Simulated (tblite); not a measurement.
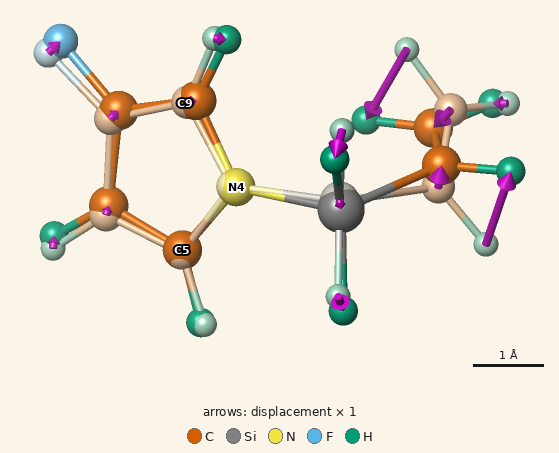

A relaxation of C$_{6}$H$_{8}$FNSi. The starting structure is drawn faded, the final one solid; purple arrows show the displacements, at their true length. The two geometries are superimposed by the best rigid fit.

Style: ball-and-stick. Shown at a tilt.

These are results of GFN2-xTB geometry optimisation, gas phase (tblite 0.8.0), not measurements. 

> Which element moves most?

Hydrogen: up to 1.41 Å, against 0.43 Å for carbon.

> What did the optimiser do to the structure, and how much energy did it gain?

An H atom moves most after the best rigid fit: 1.41 Å. Largest moves by element: H 1.41 Å, C 0.43 Å, F 0.25 Å, Si 0.13 Å, N 0.06 Å. Among the contacts that change: N–Si 1.743 → 1.757 Å, C–H 1.090 → 1.079 Å, C–N 1.378 → 1.369 Å, C–F 1.355 → 1.346 Å. Bond angles that change, for instance: C–Si–H 110.3° → 112.5°. Among other motions, torsion angles change about C–Si by about 60°. Over 84 geometry steps the energy falls by 0.074 eV. Cost: 0.52 s on 1 thread of Arm Neoverse V2, with other jobs on the host.
